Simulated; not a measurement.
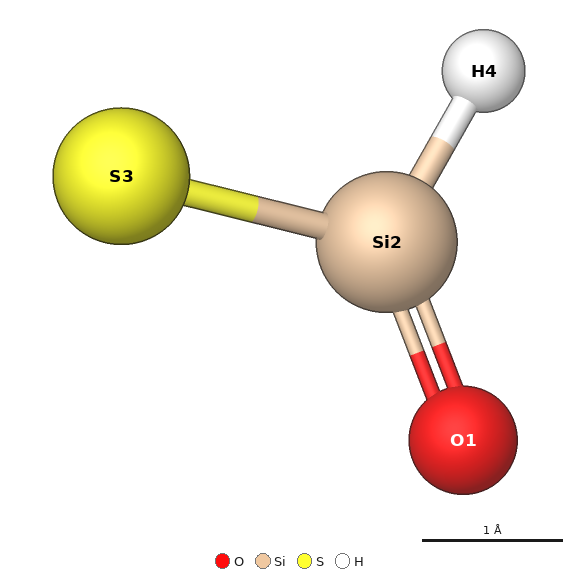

Orthographic view with a scale bar. State: neutral, doublet. The geometry was computed by an optimisation with PBE0-D4/def2-TZVP. No frequency run is at hand to confirm it as a minimum.

Give an XYZ file in the frame of the picture: x to the right, y up, z towards the viewer, origin at the mean of the atomic positions.

```xyz
4
HOSSi
O    0.71  -1.49  -0.06
Si   0.16  -0.07  -0.06
S   -1.73   0.40   0.64
H    0.86   1.15  -0.53
```

The PBE0-D4/def2-TZVP relaxation behind this (4 atoms in its input) took 31 s on 2 threads of Arm Neoverse V2. The host was shared, so the time is rough. The program was a development build.
